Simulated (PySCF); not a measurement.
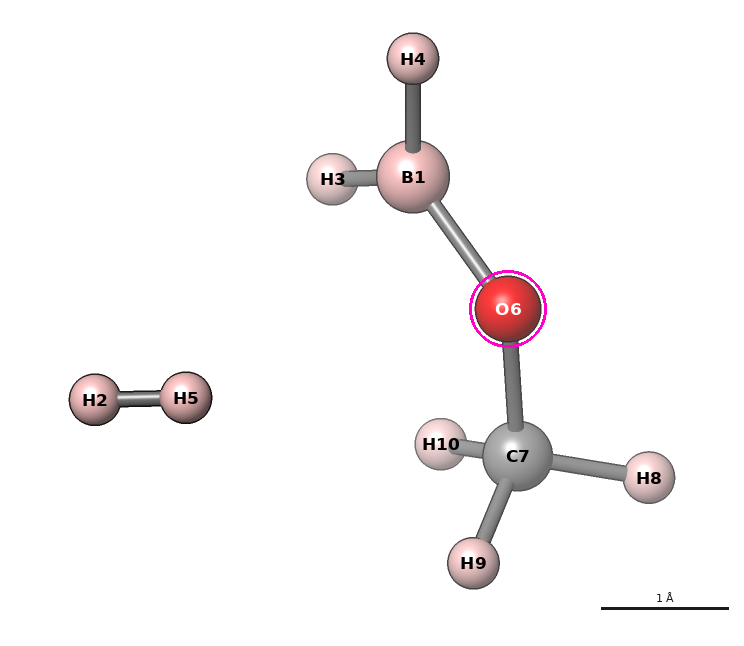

Orthographic view. Depth is shown by fading: the farther an atom, the more it takes the colour of the background. The computed structure is the end point of a PBE0-D4/def2-TZVP optimisation. No frequency run is at hand to confirm it as a minimum.

> Which atoms are bonded to the circled atom?

The circled atom is O6; it is bonded to B1, C7.

> Of B1 and H3, which is nearer the viewer?

B1; the bond to H3 points away from the viewer, so it looks shorter than its 1.20 Å.

> Which two atoms are farthest apart in space?

H2 and H8, 5.00 Å.

The PBE0-D4/def2-TZVP run behind this (10 atoms in its input) took 8.9 min of wall time on 4 threads of Intel Xeon at 2.5 GHz. The host was shared with other jobs, which can slow a run.
